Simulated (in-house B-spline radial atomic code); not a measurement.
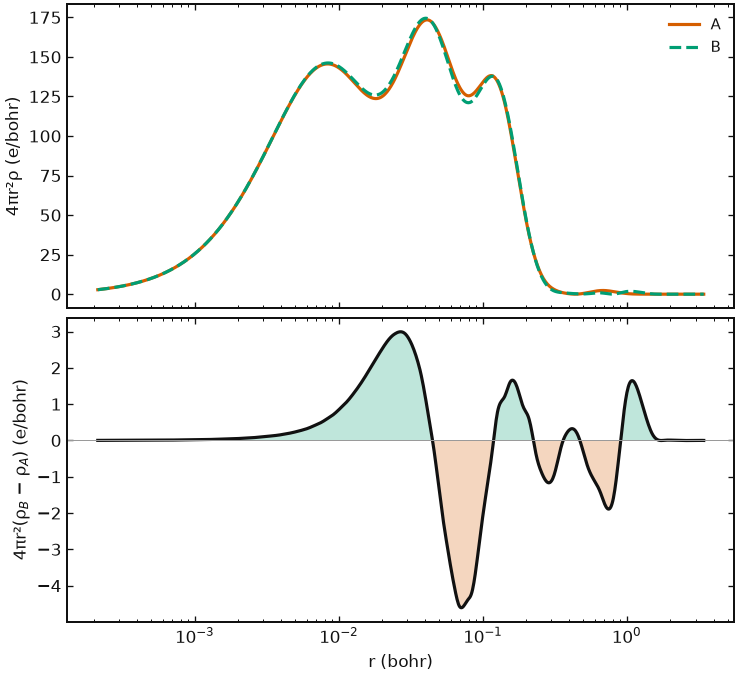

Pu⁶⁷⁺ (Z = 94, 27 electrons) was computed in two configurations: [Ar] 3d8 7p1 (open shells shared over both j by 2j + 1); [Ne] 3s2 3p5 3d9 6g1 (open shells shared over both j by 2j + 1). Level of theory: Dirac-Hartree-Fock, average of configuration, Fermi nucleus, basis-set limit. Computed with an in-house B-spline radial code.

The plot shows both radial densities and the radial density of run B less that of run A; on the logarithmic r axis, areas aren't charges.

Q: Which run is A and which is B? Where does the charge move?

Answer: A is [Ne] 3s2 3p5 3d9 6g1 (open shells shared over both j by 2j + 1); B is [Ar] 3d8 7p1 (open shells shared over both j by 2j + 1). B holds 0.81 electrons more than A where the difference is positive (most at r = 0.027 bohr) and 0.81 electrons fewer where it is negative (most at r = 0.071 bohr), with no net change. The energy of B less that of A is −662.1 eV.

Timing: of two timed runs behind this, the shorter took 0.35 s of wall time and the longer 0.52 s, on one thread (processor not recorded).
